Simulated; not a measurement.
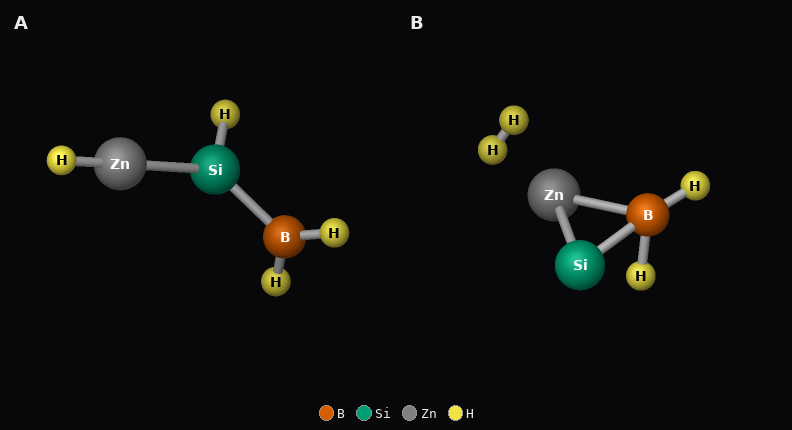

2 stationary structures of one formula. The species has charge +1 and is a spin singlet. Geometries: PBE0-D4/def2-TZVP. Electronic energies: RHF-CCSD(T) (frozen core) with 3s3p of Cu, Zn/def2-TZVPP, without zero-point energy. No frequency run is at hand to confirm each as a minimum. Each is one conformer, not always the lowest.

> Which is lowest in energy, and by how much?

A is lowest (Cs); B lies 4.6 kcal/mol above it.

Time and hardware: of two timed runs behind this (inputs of 7 atoms), the shorter took 53 s of wall time and the longer 54 s, on 2 threads of Arm Neoverse V2. The hosts were shared, so the times are rough. The program was a development build.
